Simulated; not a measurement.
# Y (model cell, started as body-centred cubic), mode at q = (0, 0, -0.5) of 79.5i cm⁻¹, pattern of space group no. 63: energy from the parent against largest atomic shift, fitted and tested on a withheld row

System: Y (model cell, started as body-centred cubic), mode at q = (0, 0, -0.5) of 79.5i cm⁻¹, pattern of space group no. 63, 2 Y in the cell. Cell as run: a = 3.386, b = 3.386, c = 5.529 Å, angles 90.0, 90.0, 109.5°, 2 atoms. From the study “Y (model cell, started as body-centred cubic): a soft mode frozen in”.

Method: DFT LDA, scalar-relativistic, plane waves, PAW; PAW set soft_1. Settings shared by all rows: cutoff 420 eV, Methfessel-Paxton occupations, smearing width 0.2 eV. Each path keeps the symmetry of its pattern, so a lower phase may lie along a pattern not tried. The starting cell was built on a prototype and not taken from a measurement, so the phase need not exist.

The table, with one value held back:

```
largest atomic shift (Å)  energy from the parent (meV/atom)
                       0                               0.00
                    0.04                              -1.59
                    0.08                              -6.49
                    0.14                             -18.77
                    0.22                             -36.27
                    0.32                             -46.41
                    0.45                                  ?
                     0.6                              33.78
```

Q: What energy from the parent should the row at largest atomic shift = 0.45 Å hold? Fit a suitable law to the other rows.

**Law.** Measured from the parent, where it is zero, the energy is expanded in even powers of the amplitude, as for a mode whose two signs are alike. In symbols, E = c2 u² + c4 u⁴ + c6 u⁶, with energy from the parent in meV/atom.

**Fit.** Least squares on 6 rows gives c2 = -1077.58, c4 = 7232.34 and c6 = -11051.2.

```
largest atomic shift (Å)  computed      fit  computed − fit
                    0.04     -1.59   -1.706           0.116
                    0.08     -6.49   -6.603           0.113
                    0.14    -18.77  -18.425          -0.345
                    0.22    -36.27  -36.466           0.196
                    0.32    -46.41  -46.374          -0.036
                     0.6     33.78   33.778           0.002
```

The quadratic term is negative, so the parent is unstable along this mode; the fit's minimum lies at u = 0.309 Å, 46.6 meV/atom down.

**Prediction.** At largest atomic shift = 0.45 Å the law predicts -13.405 meV/atom. The computed value is -29.55 meV/atom, 16.145 below the prediction (120.4 % of it). The row lies between fitted rows, so this is an interpolation. The miss is 92 times the rms residual of the fit, 0.175.

So the prediction fails: the law follows the fitted rows but not this one.

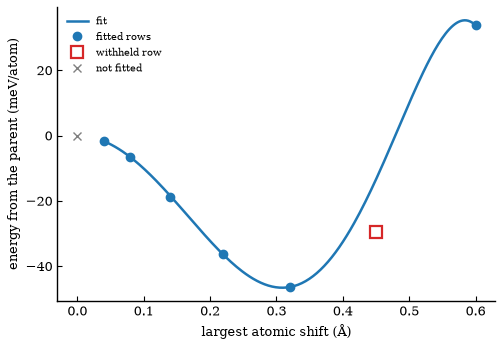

The rows, the fitted law and the withheld row.

Measured cost of this study's runs, whether or not they are used above (LDA, Y, cutoff 420 eV), all on 8 threads of Intel Xeon at 2.70GHz, shared host:

| run | atoms | k-mesh | q-mesh | runs | wall time |
| --- | --- | --- | --- | --- | --- |
| SCF | 1 | 6×6×6 | – | 1 | 0.4 s |
| cell relaxation | 1 | 14×14×14 | – | 1 | 2.3 s |
| cell relaxation | 1 | 16×16×16 | – | 1 | 1.7 s |
| DFPT phonons | 1 | 16×16×16 | 4×4×4 | 1 | 75 s |
| SCF | 2 | 14×14×8 | – | 8 | 1.9 to 2.5 s each |

[Logs are printed without paths, hosts, clocks, repeated set-up lines and the standing remarks that a program may print on its own settings, such as how far it seeks lower states.]

[Hosts, paths, dates, database ids (printed as entryN), source tags and the programs' standing remarks are cut or masked in the printed files.]
